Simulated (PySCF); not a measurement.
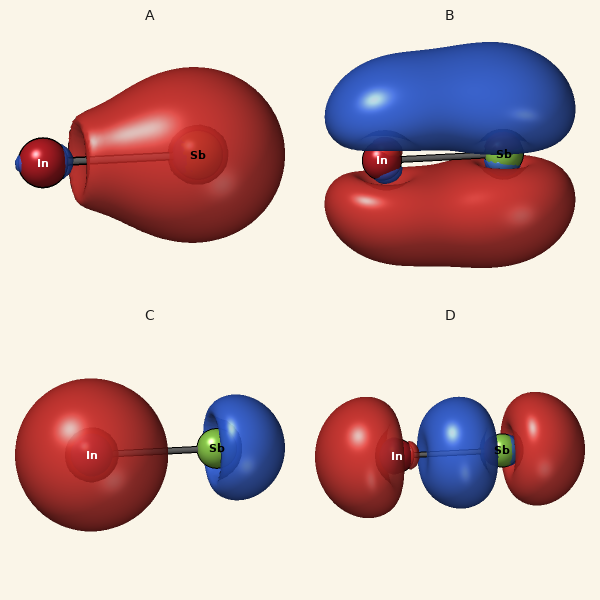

InSb (triplet). Four frontier β-spin orbitals, each drawn at the value that holds 80 % of its norm (red and blue are the two phases), in no order; of a degenerate pair one member is drawn.

Core potentials replace the inner electrons of In and Sb.

The calculation used PySCF 2.14.0, PBE0/def2-TZVPPD, non-relativistic Hamiltonian with scalar-relativistic core potentials where named, at a bond length of 2.949 Å.

**Name the orbitals and rank them from lowest to highest energy.**

Orbital A: σ, occupied in this spin, −12.92 eV; mainly on Sb (90 %).
Orbital C: σ, occupied in this spin, −9.22 eV; mainly on In (80 %).
Orbital D: σ, occupied in this spin, −4.97 eV; shared between the atoms (In 45 %, Sb 55 %).
Orbital B: π, empty in this spin, −2.97 eV; bonding, with no node between the atoms.
